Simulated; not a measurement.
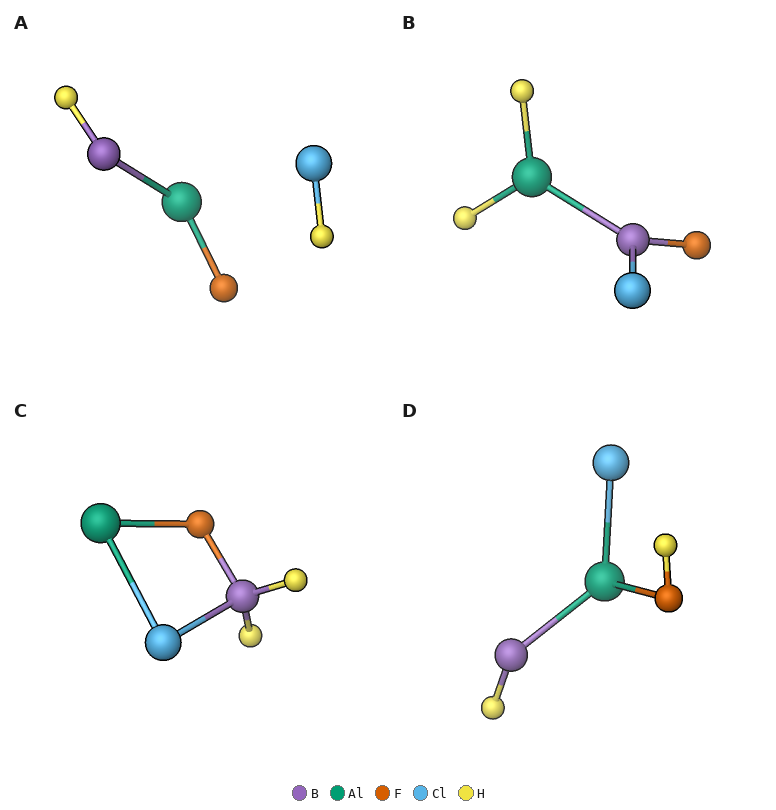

4 stationary structures of one formula. Geometries: PBE0-D4/def2-TZVP. Electronic energies: RHF-CCSD(T) (frozen core)/def2-TZVPP, without zero-point energy. No frequency run is at hand to confirm each as a minimum.

Which is lowest in energy, and by how much?

C is lowest (Cs); B lies 75.0 kJ/mol above it (Cs), A lies 366.5 kJ/mol above it (C1), D lies 370.2 kJ/mol above it (C1).

Timing: 4 timed runs behind this (CCSD(T)/def2-TZVPP; inputs of 6 atoms) took 10 to 12 s of wall time each, on 2 threads of AMD EPYC 9R45 or Intel Xeon 6975P-C. The hosts were shared, so the times are rough. The program was a development build.
